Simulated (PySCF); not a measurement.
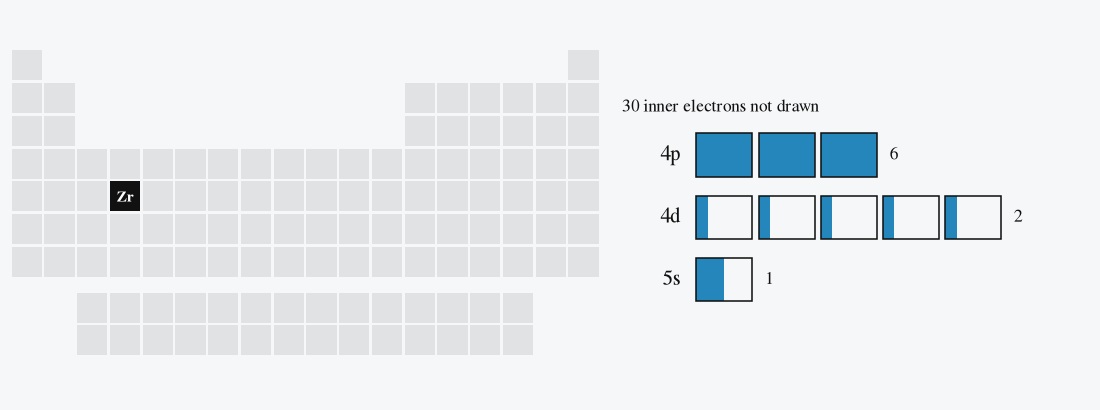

*Left, the place of zirconium in the periodic table; right, the outer shells of the nominal configuration: a box for each of the 2l + 1 orbitals, shaded by the share of the shell that is filled, with the electron count at the right.*

## Zr⁺: atomic calculation

System: Zr⁺, configuration 1s2 2s2 2p6 3s2 3p6 3d10 4s2 4p6 4d2 5s1, multiplicity 4.
Method: unrestricted B3LYP, aug-cc-pVTZ-DK, spin-free X2C-1e, Gaussian nucleus (PySCF).

**Input file**
```python
from pyscf import gto, scf, dft, mp, cc
import basis_set_exchange as bse
mol = gto.M(atom="Zr 0 0 0", charge=1, spin=3, symmetry="D2h",
            basis=gto.basis.parse(bse.get_basis("aug-cc-pVTZ-DK", elements=["Zr"], fmt="nwchem")),
            nucmod="G")
mf = dft.UKS(mol, xc="B3LYP").sfx2c1e()
mf.irrep_nelec = {'Ag': (8, 6), 'B1g': (2, 1), 'B2g': (1, 1), 'B3g': (1, 1), 'B1u': (3, 3), 'B2u': (3, 3), 'B3u': (3, 3)}
mf.kernel()
```

The script is an equivalent of what the driver set up; the driver started from orbitals of its own, so the log can be shorter than this script's would be, and it computed the properties (radii, ⟨L²⟩, response) afterwards. It held the occupations shell by shell, which the script's counts by irreducible representation don't always enforce.

**Log (extracts)**
```
damping factor = 0
level_shift factor = 0
DIIS = <class 'pyscf.scf.diis.CDIIS'>
diis_start_cycle = 1
diis_space = 10
diis_damp = 0
SCF conv_tol = 1e-09
SCF conv_tol_grad = None
number electrons alpha = 21  beta = 18
XC functionals = B3LYP
    P. J. Stephens, F. J. Devlin, C. F. Chabalowski, and M. J. Frisch.,  J. Phys. Chem. 98, 11623 (1994)
cycle= 1 E= -3597.96077538232  delta_E= -0.00775  |g|= 0.0294  |ddm|= 0.905
cycle= 2 E= -3597.9609270669  delta_E= -0.000152  |g|= 0.00563  |ddm|= 0.068
cycle= 3 E= -3597.96093392406  delta_E= -6.86e-06  |g|= 0.000942  |ddm|= 0.0117
cycle= 4 E= -3597.96093422651  delta_E= -3.02e-07  |g|= 0.000352  |ddm|= 0.00452
cycle= 5 E= -3597.9609342672  delta_E= -4.07e-08  |g|= 9.12e-06  |ddm|= 0.00157
cycle= 6 E= -3597.96093426726  delta_E= -6.5e-11  |g|= 2.26e-07  |ddm|= 3.06e-05
converged SCF energy = -3597.96093426726  <S^2> = 3.7509928  2S+1 = 4.0004964
```

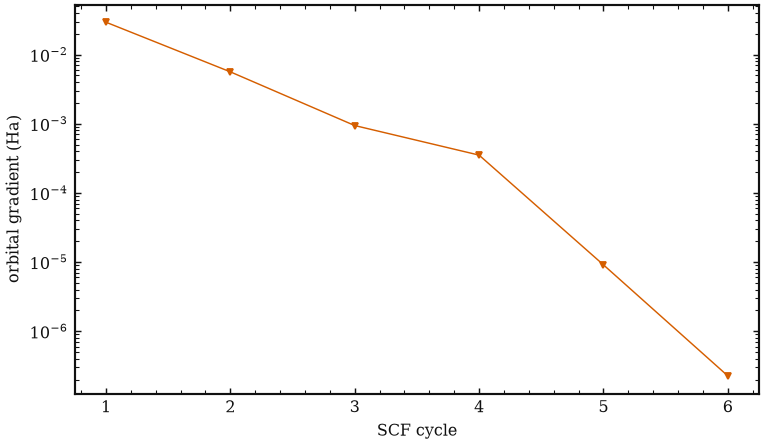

*Convergence: orbital gradient against the SCF cycle.*

The residual falls at every step. It goes from 0.029 to 2.3×10⁻⁷ in 6 steps.

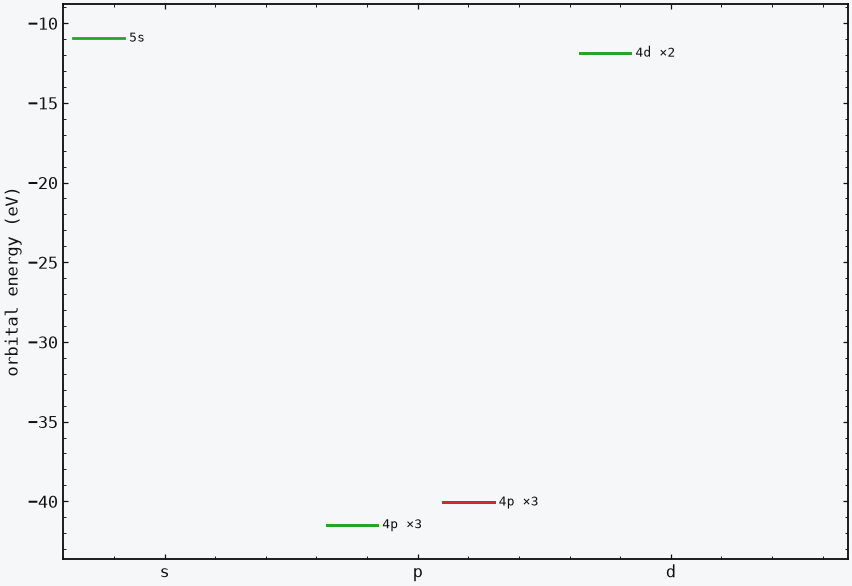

*Orbital energies of the mean field, from the top down to −41.5 eV, by angular momentum, α spin at the left of each column and β at the right; ×n counts the orbitals under one label.*

The highest filled orbital is 5s α at −10.9 eV, the lowest empty one d α at −9.00 eV.

**Summary**

| quantity | value |
| --- | --- |
| outcome | converged |
| total energy | −3597.9609 hartree |
| ⟨S²⟩ | 3.751 |
| ⟨L²⟩ | 12.02 |
| SCF iterations | 6 |
| hardware | 1 CPU thread, shared host |
| CPU time | 4 s (integrals apart) |
